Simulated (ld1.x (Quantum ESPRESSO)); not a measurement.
**A TM potential for Br, from input to tests**

Aim: build the potential from the settings below, then test how well it stands in for the atom: other configurations, scattering, ghost states and the plane-wave cutoff that it needs.

The numbers are computed with ld1.x (Quantum ESPRESSO) 7.5 (PBE, fully relativistic, spin-unpolarised reference atom).

### Step 1. Settings

The settings as typed:

- element: bromine (Br, Z = 35)
- type: norm-conserving Troullier–Martins (Kleinman–Bylander form)
- frozen core: [Ar] 3d10
- valence charge: 7
- reference configuration: 4s2 4p5
- partial waves: 4s (bound): rc 1.05 bohr; 4p (bound): rc 1.35 bohr
- local potential: the p channel
- core correction: Bessel-smoothed model core inside 0.75 bohr

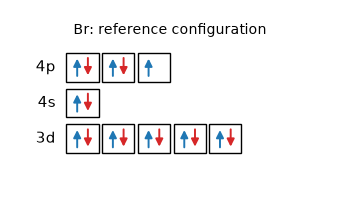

The outer shells as boxes. The arrows follow Hund's rule for the drawing; the calculation itself is spin-unpolarised.

The nodes and maxima of the atom's own shells, from an earlier all-electron run, set the scale for the radii.

All-electron outer shells of the reference configuration (PBE, scalar-relativistic, ld1.x):

| shell | level (eV) | outermost node (bohr) | outermost maximum (bohr) |
| --- | --- | --- | --- |
| 3p | -173.49 | 0.21 | 0.48 |
| 3d | -66.72 | – | 0.43 |
| 4s | -20.13 | 0.67 | 1.41 |
| 4p | -7.86 | 0.70 | 1.66 |

### Step 2. Generating the potential

The input, Br.in:

```
 &input
   title='Br', zed=35., rel=2, dft='PBE', iswitch=3,
   config='[Ar] 3d10 4s2 4p5', rel_dist='average',
   nld=3, rlderiv=1.50, eminld=-3.0, emaxld=5.0, deld=0.02
 /
 &inputp
   pseudotype=2, tm=.true., lloc=1,
   nlcc=.true., new_core_ps=.true., rcore=0.75,
   file_pseudopw='Br.UPF', file_wfcaegen='ae.wfc', file_wfcncgen='nc.wfc', file_beta='beta', file_chi='chi'
 /
2
4S  1  0   2.00   0.00  1.05  1.05  0.0
4P  2  1   5.00   0.00  1.35  1.35  0.0
 &test
   configts(1)='4s2 4p5'
 /
```

Command:

```console
$ ld1.x < Br.in > Br.out
```

The output, Br.out (without the banner and most projector matrices):

```text
     Program LD1 v.7.5
     --------------------------- All-electron run ----------------------------

     Br
     dirac relativistic calculation

     atomic number is 35.00
     dft =PBE   lsd =0 sic =0 latt =0  beta=0.20 tr2=1.0E-14
     Exchange-correlation= PBE
                           (   1   4   3   4   0   0   0)
     mesh =1213 r(mesh) =  98.95369 a.u. xmin = -7.00 dx = 0.01250
     1 Ry =  13.60569312 eV, c = 137.03599908

     n l j   nl                  e(Ry)          e(Ha)          e(eV)
     Spin orbit split results
     1 0 0.5 1S 1( 2.00)      -978.5226      -489.2613    -13313.4779
     2 0 0.5 2S 1( 2.00)      -127.3188       -63.6594     -1732.2606
     2 1 0.5 2P 1( 2.00)      -114.6489       -57.3245     -1559.8783
     2 1 1.5 2P 1( 4.00)      -111.1575       -55.5788     -1512.3754
     3 0 0.5 3S 1( 2.00)       -17.4909        -8.7454      -237.9754
     3 1 0.5 3P 1( 2.00)       -13.0862        -6.5431      -178.0472
     3 1 1.5 3P 1( 4.00)       -12.5839        -6.2920      -171.2131
     3 2 1.5 3D 1( 4.00)        -4.9492        -2.4746       -67.3371
     3 2 2.5 3D 1( 6.00)        -4.8694        -2.4347       -66.2521
     4 0 0.5 4S 1( 2.00)        -1.4794        -0.7397       -20.1277
     4 1 0.5 4P 1( 1.67)        -0.6023        -0.3011        -8.1944
     4 1 1.5 4P 1( 3.33)        -0.5658        -0.2829        -7.6986
     Averaged results
     1 0     1S 1( 2.00)      -978.5226      -489.2613    -13313.4779
     2 0     2S 1( 2.00)      -127.3188       -63.6594     -1732.2606
     2 1     2P 1( 6.00)      -112.3213       -56.1607     -1528.2097
     3 0     3S 1( 2.00)       -17.4909        -8.7454      -237.9754
     3 1     3P 1( 6.00)       -12.7514        -6.3757      -173.4911
     3 2     3D 1(10.00)        -4.9013        -2.4507       -66.6861
     4 0     4S 1( 2.00)        -1.4794        -0.7397       -20.1277
     4 1     4P 1( 5.00)        -0.5780        -0.2890        -7.8639

     final scf error:  3.3E-15 reached in  39 iterations

     Etot =   -5213.186600 Ry,   -2606.593300 Ha,  -70929.017079 eV

     Ekin =    5345.743923 Ry,    2672.871962 Ha,   72732.551334 eV
     Encl =  -12591.352533 Ry,   -6295.676267 Ha, -171314.078571 eV
     Eh   =    2216.828332 Ry,    1108.414166 Ha,   30161.485992 eV
     Exc  =    -184.406322 Ry,     -92.203161 Ha,   -2508.975834 eV

     normalization and overlap integrals

     s(1S/1S) =  1.000000  <r> =   0.0427  <r2> =    0.0025  r(max) =   0.0279
     s(2S/2S) =  1.000000  <r> =   0.1893  <r2> =    0.0423  r(max) =   0.1584
     s(2P/2P) =  1.000000  <r> =   0.1627  <r2> =    0.0325  r(max) =   0.1249
     s(2P/2P) =  1.000000  <r> =   0.1666  <r2> =    0.0340  r(max) =   0.1280
     s(3S/3S) =  1.000000  <r> =   0.5513  <r2> =    0.3498  r(max) =   0.4817
     s(3P/3P) =  1.000000  <r> =   0.5570  <r2> =    0.3637  r(max) =   0.4758
     s(3P/3P) =  1.000000  <r> =   0.5675  <r2> =    0.3773  r(max) =   0.4817
     s(3D/3D) =  1.000000  <r> =   0.5880  <r2> =    0.4292  r(max) =   0.4305
     s(3D/3D) =  1.000000  <r> =   0.5921  <r2> =    0.4352  r(max) =   0.4305
     s(4S/4S) =  1.000000  <r> =   1.6751  <r2> =    3.2224  r(max) =   1.4115
     s(4P/4P) =  1.000000  <r> =   2.0726  <r2> =    5.0702  r(max) =   1.6399
     s(4P/4P) =  1.000000  <r> =   2.1222  <r2> =    5.3210  r(max) =   1.6814

     ------------------------ End of All-electron run ------------------------

     --------------------- Generating NC pseudopotential ---------------------

      Generating local pot.: lloc=1, j= 0.50, matching radius rcloc =   1.3500

      Generating local pot.: lloc=1, j= 1.50, matching radius rcloc =   1.3500

      Computing core charge for nlcc:

       r > 0.76 : true rho core
      Core charge pseudized with two Bessel functions
      Integrated core pseudo-charge :  20.35

     Fully relativistic calculation: |psi|^2

     Wfc 4S LC norm =  0.99988763 SC norm =  0.00010273 missing  0.00000963

      Wfc   4S  rcut= 1.046  Using Troullier-Martins method

     ------------------- End of pseudopotential generation -------------------

     [... the all-electron block is printed once more ...]


     Computing logarithmic derivative in   1.49320
     Computing logarithmic derivative in   1.49320
     Computing the partial wave expansion
     R is outside the sphere for l=    0 j= 0.50
       no projector for channel:   1
       no projector for channel:   1

     ---------------------- Testing the pseudopotential ----------------------

     Br
     dirac relativistic calculation

     atomic number is 35.00   valence charge is  7.00
     dft =PBE   lsd =0 sic =0 latt =0  beta=0.20 tr2=1.0E-14
     mesh =1213 r(mesh) =  98.95369 xmin = -7.00 dx = 0.01250

     n l  j  nl             e AE (Ry)       e PS (Ry)    De AE-PS (Ry)
     1 0 0.5 4S   1( 2.00)       -1.47936       -1.47933       -0.00003
     2 1 0.5 4P   1( 1.67)       -0.60227       -0.57749       -0.02478  !
     2 1 1.5 4P   1( 3.33)       -0.56584       -0.57749        0.01165  !

     eps = 5.7E-15  iter = 19

     Etot =   -5213.186600 Ry,   -2606.593300 Ha,  -70929.017079 eV
     Etotps =   -95.167072 Ry,     -47.583536 Ha,   -1294.813983 eV

     Ekin =       8.999960 Ry,       4.499980 Ha,     122.450695 eV
     Encl =     -51.958464 Ry,     -25.979232 Ha,    -706.930918 eV
     Ehrt =      22.383401 Ry,      11.191700 Ha,     304.541684 eV
     Ecxc =     -74.424087 Ry,     -37.212044 Ha,   -1012.591289 eV
     (Ecc =     -68.156397 Ry,     -34.078198 Ha,    -927.315017 eV)
     Epseu=      -0.167882 Ry,      -0.083941 Ha,      -2.284156 eV

     ---------------------- End of pseudopotential test ----------------------
```

It took 3.6 s on 1 thread, shared host. This counts the later configuration tests of the new file too.

(Part 1 of 2 ends here.)
